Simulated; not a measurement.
## Run report: AgP3, single-point calculation

AgP3 (Pm-3m, 4 atoms in the cell), computed with DFT PBE, scalar-relativistic, plane waves, PAW, no spin polarisation.

The structure was made by swapping elements on the sites of another compound; it need not be a known phase. It belongs to a series of runs on one base structure; here: Cu3Au (L1_2) type (Pm-3m, No. 221). Figures and captions count atoms from 1; the log counts them from 0 in places.

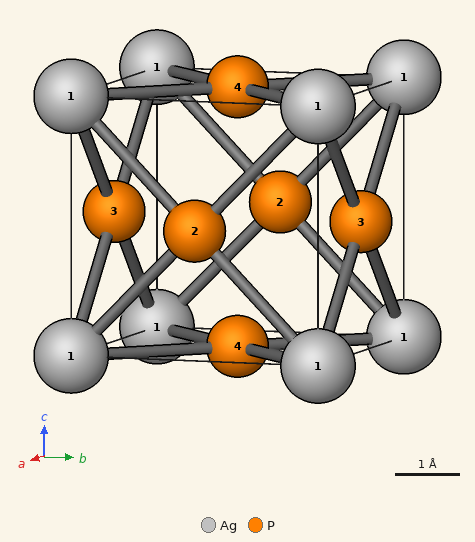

**Figure 1.** The structure (ball-and-stick view of the cell of the calculation, seen slightly off an axis; atoms are numbered from 1 in the order of the input).

## The input
```yaml
crystal:
  lattice:
    - [4.1140032716, 0.0, 0.0]
    - [0.0, 4.1140032716, 0.0]
    - [0.0, 0.0, 4.1140032716]
  atoms:
    - { symbol: Ag, position: [0.0, 0.0, 0.0] }
    - { symbol: P, position: [0.0, 0.5, 0.5] }
    - { symbol: P, position: [0.5, 0.0, 0.5] }
    - { symbol: P, position: [0.5, 0.5, 0.0] }
basis:
  ecutwfc: 420
kpoints:
  mp_grid: { grid: [4, 4, 4] }
hamiltonian:
  xc: pbe
scf:
  occupations: { method: gaussian, width: 0.1 }
  lower_state_search: "off"
output:
  forces: true
  stress: true
  eigenvalues: true
```

Run on 1 thread of Arm Neoverse V1, 24 GiB of memory available, shared host.

Run as:
```bash
dft run input.yaml --threads 1 --pin off --max-ram 2560MiB --backend cpu --events-out ev --progress --plain --runs-dir out
```

## Log
```
Engine: dft, aarch64-unknown-linux-gnu
Pseudopotentials: kind: paw
Pseudopotential: Ag, paw, valence charge 19, recommended cutoff 420 eV (normal), Ag.paw
Pseudopotential: P, paw, valence charge 5, recommended cutoff 420 eV (normal), P.paw
Functional definition: PBE
  parameter kappa = 0.804
  parameter beta = 0.06672455060314922
  exchange = pbe_x(kappa = kappa, mu = beta*pi^2/3)
  correlation = pbe_c(beta = beta)
Crystal: 4 atoms, lattice volume = 69.630 Å³
Basis set: ecut = 420 eV, 1357 PW (Γ), exchange–correlation on 60×60×60 points (8 copies of the dense FFT grid, shifted against one another)
Bands: 21, of which v1, the nominal top of the filled ones, is band 17 counted from 1 (16 counted from 0)
Symmetry: 48 space group operations
Space group: Pm-3m (ITA 221), of the structure as read, at distance tolerance 4.1e-5 Å
k-points: 10 of 64
Non-local potential: Ag, projectors of the file, l = 0: 3, l = 1: 2, l = 2: 2, l = 3: 1
Non-local potential: P, projectors of the file, l = 0: 2, l = 1: 2, l = 2: 2
PAW form: soft (Blöchl's): semilocal exchange-correlation on the pseudo side does not see the compensation charge
PAW one-centre angular grid: Ag, 590 points (default); XC on 64 Gauss nodes
PAW one-centre angular grid: P, 110 points (default); XC on 64 Gauss nodes
Initial density: superposition of atomic densities (neutral atoms: chi_scale 0, normalization atom), corrected by the library's trained network
Initial wavefunctions: pseudopotential atomic-orbital guess
Functional: x = pbe(κ = 0.804, μ = 0.2195149727645171), c = pbe(β = 0.06672455060314922)
SCF iter   1: F=—  HF=-9854.398093 eV  |F-HF|=—  |Δ(HF+E_count)|=         —  Δρ=4.18e-3  dr2=1.50e-2  ethr=1.77e-3  ⟨swp⟩=7.0  Hψ=1067  notcnv=0
preconditioner: auto → Kerker (q_TF=auto, 2.421 Å⁻¹)  [metal: Δε(μ)=0.045 eV  Ē_g=7.051 eV  σ=0.100 eV  W_gap=0.24  n_scr=18 (ndim 8)  ℏωp=22.7 eV  f_vac=0.000  D(μ)=5.09/eV (n_scr^D=56)]
SCF iter   2: F=—  HF=-9854.396369 eV  |F-HF|=—  |Δ(HF+E_count)|=   1.72e-3  Δρ=1.61e-3  dr2=2.47e-3  ethr=4.42e-5  ⟨swp⟩=2.5  Hψ=395  notcnv=0
SCF iter   3: F=—  HF=-9854.396081 eV  |F-HF|=—  |Δ(HF+E_count)|=   2.88e-4  Δρ=6.10e-4  dr2=3.90e-4  ethr=7.25e-6  ⟨swp⟩=1.7  Hψ=252  notcnv=0
SCF iter   4: F=—  HF=-9854.396046 eV  |F-HF|=—  |Δ(HF+E_count)|=   3.44e-5  Δρ=1.67e-4  dr2=1.57e-5  ethr=1.15e-6  ⟨swp⟩=2.4  Hψ=346  notcnv=0
SCF iter   5: F=—  HF=-9854.396055 eV  |F-HF|=—  |Δ(HF+E_count)|=   8.53e-6  Δρ=2.89e-5  dr2=3.95e-7  ethr=4.60e-8  ⟨swp⟩=2.7  Hψ=387  notcnv=0
SCF iter   6: F=-9854.396055 eV  HF=-9854.396055 eV  |F-HF|=1.32e-9  |Δ(HF+E_count)|=   8.56e-8  Δρ=2.94e-6  dr2=5.51e-9  ethr=2.94e-10  ⟨swp⟩=7.1  Hψ=986  notcnv=0
SCF 1 converged in 6 iterations: F = -9854.396055 eV  dr2 = 5.51e-9
  greatest PAW one-centre occupation: 1.000 electrons in one spin orbital (limit 2), on the Ag atom at site 0 (counted from 0), in its partial waves of l = 0
SCF converged after 6 iterations
Free energy (F): -9854.396055 eV
Harris-Foulkes:  -9854.396055 eV  (|F-HF|=1.32e-9)
Internal energy: -9854.372114 eV  (E = F + TS)
E sigma→0 (E₀):  -9854.384084 eV
Entropy (-TS):   -0.023941 eV (-5.985 meV/atom)
Fermi energy:    10.824450 eV
--- Per-component energies (eV) ---
  E_band       = -289.617400
  E_kinetic    = 726.290384
  E_local      = -3426.787022  (includes V_loc(G=0)·N_el)
  E_nonlocal   = 182.493469
  E_hartree    = 1536.625748
  E_xc         = -363.653758
  E_vxc        = -410.039342  (∫ρ·V_xc dr)
  E_paw        = -5610.378503  (= ΣΔE_a)
  E_vpaw       = -434.829705  (= ΣTr[D̂ρ^β])
  E_aug_tail   = 0.000319  (compensation charges beyond the density's cutoff)
  E_ewald      = -2898.962750
  E_smearing   = -0.023941  (= −TS)
  E_closure    = -0.000000  (closes the sum)
  Σ components = -9854.396055   (vs F -9854.396055, Δ=0.00e0)
--- Forces (eV/Å), atoms counted from 1 ---
  atom   1  Ag    -0.00000000     0.00000000     0.00000000
  atom   2  P      0.00000000    -0.00000000     0.00000000
  atom   3  P     -0.00000000    -0.00000000     0.00000000
  atom   4  P      0.00000000    -0.00000000    -0.00000000
  max |Σ_I F_I| component: 2.47e-30 eV/Å
--- Stress (GPa, compression-positive) ---
       -4.825661       0.000000      -0.000000
        0.000000      -4.825661       0.000000
       -0.000000       0.000000      -4.825661
  P = ⅓ Tr σ = -4.8257 GPa (-48.257 kbar)
--- Band table (eV; the first three rows and the last of 10) ---
  k-point 0: bands = ["-81.3450", "-44.8383", "-44.8383", "-44.8383", "-3.1009", "2.4751", "2.4751", "5.9886", "5.9886", "5.9886", "6.1435", "6.1435", "6.1435", "6.7029", "6.7029", "10.5875", "11.1965", "11.1965", "11.1965", "13.6729", "13.6729"]
  k-point 1: bands = ["-81.3450", "-44.8386", "-44.8382", "-44.8382", "-2.6339", "1.0639", "2.7742", "5.4167", "5.4167", "6.0779", "6.1399", "6.1619", "7.1157", "7.1157", "7.5958", "10.5518", "10.5518", "11.0192", "11.8280", "12.3835", "13.0759"]
  k-point 2: bands = ["-81.3450", "-44.8390", "-44.8382", "-44.8382", "-1.6759", "-0.5593", "3.2058", "5.1859", "5.1859", "5.3450", "6.1805", "6.3938", "8.6482", "8.6482", "8.7057", "8.7057", "8.7274", "9.8709", "10.9052", "13.4088", "13.4088"]
  k-point 9: bands = ["-81.3449", "-44.8389", "-44.8389", "-44.8389", "0.5646", "0.5646", "0.5646", "4.0937", "5.2785", "5.2785", "5.2785", "6.4114", "6.4114", "6.8678", "6.8678", "6.8678", "9.4692", "14.4480", "14.4480", "14.4480", "14.5328"]
```

## Key numbers

- outcome: converged
- space group (tolerance 0.01 Å): Pm-3m (221)
- electrons treated: 34
- free energy: −9854.3961 eV
- Fermi energy: 10.824 eV
- gap on the k-point mesh: none (metallic)
- pressure: −4.83 GPa
- largest force (length of the vector): under 0.001 eV/Å
- wall time: 1.2 s
- peak memory: 0.29 GiB
